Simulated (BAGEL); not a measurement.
**RI-MP2/cc-pVDZ (density fitting with cc-pvqz-jkfit) run of C2H2BrF3 (2-bromo-1,1,1-trifluoroethane)**

Aim: the energy change on altering one bond length of C2H2BrF3 (2-bromo-1,1,1-trifluoroethane) at RI-MP2/cc-pVDZ (density fitting with cc-pvqz-jkfit), from 2 runs. 

Program for the calculation: BAGEL 1.2.2.

4 further runs of the same task are left out: 2 that didn't finish, 2 set aside as unsound or not needed. Runs told in other sessions of the task aren't counted.

### 1 The structure to begin with

C2H2BrF3: 8 atoms, total charge 0, spin state singlet. As SMILES, `FC(F)(F)CBr`. The coordinates come from a PBE0-D4/def2-TZVP relaxation.

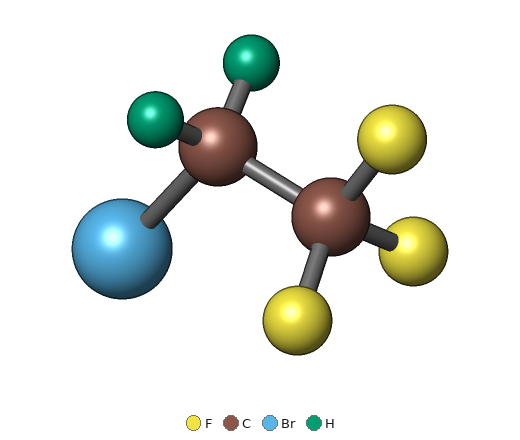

The structure, seen from a chosen angle (fluorine yellow, carbon brown, bromine blue, hydrogen teal).

### 2 A single-point energy at RI-MP2/cc-pVDZ (density fitting with cc-pvqz-jkfit)

job.json reads:

```json
{ "bagel": [

{
  "title": "molecule",
  "basis": "cc-pvdz.json",
  "df_basis": "cc-pvqz-jkfit",
  "angstrom": true,
  "geometry": [
    { "atom": "F", "xyz": [      -0.617610,      -1.087860,       1.204820 ] },
    { "atom": "C", "xyz": [       0.254000,      -0.649530,       0.298010 ] },
    { "atom": "F", "xyz": [       1.413410,      -0.426740,       0.914470 ] },
    { "atom": "F", "xyz": [       0.449540,      -1.639120,      -0.587500 ] },
    { "atom": "C", "xyz": [      -0.248100,       0.566100,      -0.443520 ] },
    { "atom": "Br", "xyz": [      -0.560950,       2.058650,       0.726410 ] },
    { "atom": "H", "xyz": [      -1.186080,       0.316740,      -0.933490 ] },
    { "atom": "H", "xyz": [       0.495780,       0.861790,      -1.179220 ] }
  ]
},

{
  "title": "hf"
},

{
  "title": "mp2",
  "ncore": 14
}

]}
```

The basis set cc-pVDZ is read from a file made from the Basis Set Exchange's data (not shown).

Launch:

```bash
$ BAGEL_NUM_THREADS=1 BAGEL job.json > job.out
```

What it wrote:

```text
* using 1 threads per process

  ===============================================================
  ===============================================================

  *** Geometry ***

  { "atom" : "F", "xyz" : [     -1.167114,     -2.055757,      2.276780 ] },
  { "atom" : "C", "xyz" : [      0.479990,     -1.227434,      0.563157 ] },
  { "atom" : "F", "xyz" : [      2.670958,     -0.806422,      1.728098 ] },
  { "atom" : "F", "xyz" : [      0.849507,     -3.097488,     -1.110214 ] },
  { "atom" : "C", "xyz" : [     -0.468841,      1.069774,     -0.838131 ] },
  { "atom" : "Br", "xyz" : [     -1.060042,      3.890285,      1.372716 ] },
  { "atom" : "H", "xyz" : [     -2.241366,      0.598552,     -1.764040 ] },
  { "atom" : "H", "xyz" : [      0.936888,      1.628547,     -2.228403 ] },

  Number of auxiliary basis functions:      850

  Since a DF basis is specified, we compute 2- and 3-index integrals:
    o Being stored without compression. Storage requirement is 0.078 GB

  Number of basis functions:      107
  Number of electrons      :       76

    * METHOD: MOLECULE                             0.97

  *** RHF ***

  === Nuclear Repulsion ===
   449.7958999338

      * DIIS with orbital gradients will be used.

  === RHF iteration (cc-pvdz.json) ===
      0      -2947.38364687          0.01366415           0.33
      1      -2947.55093937          0.00929043           0.32
      2      -2947.63120147          0.00099895           0.34
      3      -2947.63285202          0.00031711           0.32
      4      -2947.63296552          0.00006434           0.33
      5      -2947.63297360          0.00001730           0.33
      6      -2947.63297433          0.00000567           0.33
      7      -2947.63297440          0.00000198           0.33
      8      -2947.63297440          0.00000076           0.33
      9      -2947.63297440          0.00000025           0.32
     10      -2947.63297440          0.00000007           0.32
     11      -2947.63297441          0.00000003           0.33
     12      -2947.63297440          0.00000001           0.31
     13      -2947.63297440          0.00000000           0.32
    * SCF iteration converged.

    * Permanent dipole moment:
           (    0.192596,    -0.253456,     0.758662) a.u.

    * METHOD: HF                                   5.08

  *** RHF ***

  === Nuclear Repulsion ===
   449.7958999338

      * DIIS with orbital gradients will be used.

  === RHF iteration (cc-pvdz.json) ===
      0      -2947.63297440          0.00000000           0.33
    * SCF iteration converged.

    * Permanent dipole moment:
           (    0.192596,    -0.253456,     0.758662) a.u.

  === DF-MP2 calculation ===

    * freezing 14 orbitals
    * 3-index integral transformation done
    * assembly done

      MP2 correlation energy:   -0.9533757157      0.24

      MP2 total energy:       -2948.5863501207

    * METHOD: MP2                                  0.93

  ===============================================================
```

Run time: 7.2 s. Hardware: 1 thread of Arm Neoverse V1, shared host; peak memory 0.28 GiB.

### 3 The distorted shape at the same level

mp2.json reads:

```json
{ "bagel": [

{
  "title": "molecule",
  "basis": "cc-pvdz.json",
  "df_basis": "cc-pvqz-jkfit",
  "angstrom": "true",
  "geometry": [
    { "atom": "F", "xyz": [      -0.461184,      -1.834142,       0.619849 ] },
    { "atom": "C", "xyz": [       0.410426,      -1.395812,      -0.286961 ] },
    { "atom": "F", "xyz": [       1.569836,      -1.173022,       0.329499 ] },
    { "atom": "F", "xyz": [       0.605966,      -2.385402,      -1.172471 ] },
    { "atom": "C", "xyz": [      -0.091674,      -0.180182,      -1.028491 ] },
    { "atom": "Br", "xyz": [      -0.560950,       2.058650,       0.726410 ] },
    { "atom": "H", "xyz": [      -1.029654,      -0.429542,      -1.518461 ] },
    { "atom": "H", "xyz": [       0.652206,       0.115508,      -1.764191 ] }
  ]
},

{
  "title": "hf"
},

{
  "title": "mp2",
  "ncore": 14
}

]}
```

The basis set cc-pVDZ is read from a file made from the Basis Set Exchange's data (not shown).

Launch:

```bash
$ BAGEL_NUM_THREADS=1 BAGEL mp2.json > mp2.out
```

What it wrote:

```text
* using 1 threads per process

  ===============================================================
  ===============================================================

  *** Geometry ***

  { "atom" : "F", "xyz" : [     -0.871511,     -3.466026,      1.171345 ] },
  { "atom" : "C", "xyz" : [      0.775593,     -2.637702,     -0.542278 ] },
  { "atom" : "F", "xyz" : [      2.966560,     -2.216690,      0.622663 ] },
  { "atom" : "F", "xyz" : [      1.145110,     -4.507756,     -2.215649 ] },
  { "atom" : "C", "xyz" : [     -0.173239,     -0.340495,     -1.943566 ] },
  { "atom" : "Br", "xyz" : [     -1.060042,      3.890285,      1.372716 ] },
  { "atom" : "H", "xyz" : [     -1.945764,     -0.811717,     -2.869475 ] },
  { "atom" : "H", "xyz" : [      1.232491,      0.218278,     -3.333838 ] },

  Number of auxiliary basis functions:      850

  Since a DF basis is specified, we compute 2- and 3-index integrals:
    o Being stored without compression. Storage requirement is 0.078 GB

  Number of basis functions:      107
  Number of electrons      :       76

    * METHOD: MOLECULE                             0.96

  *** RHF ***

  === Nuclear Repulsion ===
   390.7548305310

      * DIIS with orbital gradients will be used.

  === RHF iteration (cc-pvdz.json) ===
      0      -2947.23884963          0.01485141           0.36
      1      -2947.39917351          0.01165555           0.34
      2      -2947.51947089          0.00128447           0.34
      3      -2947.52164057          0.00070328           0.34
      4      -2947.52227561          0.00008964           0.33
      5      -2947.52229224          0.00002905           0.33
      6      -2947.52229398          0.00000899           0.32
      7      -2947.52229416          0.00000268           0.33
      8      -2947.52229417          0.00000109           0.34
      9      -2947.52229418          0.00000050           0.34
     10      -2947.52229418          0.00000025           0.34
     11      -2947.52229418          0.00000016           0.34
     12      -2947.52229418          0.00000006           0.34
     13      -2947.52229418          0.00000002           0.35
     14      -2947.52229418          0.00000001           0.34
     15      -2947.52229418          0.00000000           0.35
    * SCF iteration converged.

    * Permanent dipole moment:
           (    0.000204,     0.604483,     1.345174) a.u.

    * METHOD: HF                                   5.97

  *** RHF ***

  === Nuclear Repulsion ===
   390.7548305310

      * DIIS with orbital gradients will be used.

  === RHF iteration (cc-pvdz.json) ===
      0      -2947.52229418          0.00000000           0.33
    * SCF iteration converged.

    * Permanent dipole moment:
           (    0.000204,     0.604484,     1.345174) a.u.

  === DF-MP2 calculation ===

    * freezing 14 orbitals
    * 3-index integral transformation done
    * assembly done

      MP2 correlation energy:   -0.9633107396      0.24

      MP2 total energy:       -2948.4856049198

    * METHOD: MP2                                  0.95

  ===============================================================
```

Run time: 8.1 s. Hardware: 1 thread of Arm Neoverse V1, shared host; peak memory 0.28 GiB.

### 4 What came out

Level: RI-MP2/cc-pVDZ (density fitting with cc-pvqz-jkfit), 14 core orbitals frozen.

| quantity | value |
| --- | --- |
| first shape: total energy | -2948.58635 Eh |
| first shape: correlation energy (14 core orbitals frozen) | -953.4 mEh |
| distorted shape: total energy | -2948.48560 Eh |
| distorted shape: correlation energy (14 core orbitals frozen) | -963.3 mEh |
| energy change with the C5–Br6 bond stretched from 1.922 to 2.883 Å | 2.741 eV |

What this shows: One bond (distorted shape) is far stretched, which a spin-restricted single reference describes badly; perturbation theory on it can break down and give far too much correlation. With the C5–Br6 bond stretched from 1.922 to 2.883 Å the energy rises by 2.74 eV (265 kJ/mol). The first shape isn't relaxed at this level, so the change isn't measured from a minimum. A restricted reference can't describe the breaking bond well at this length.
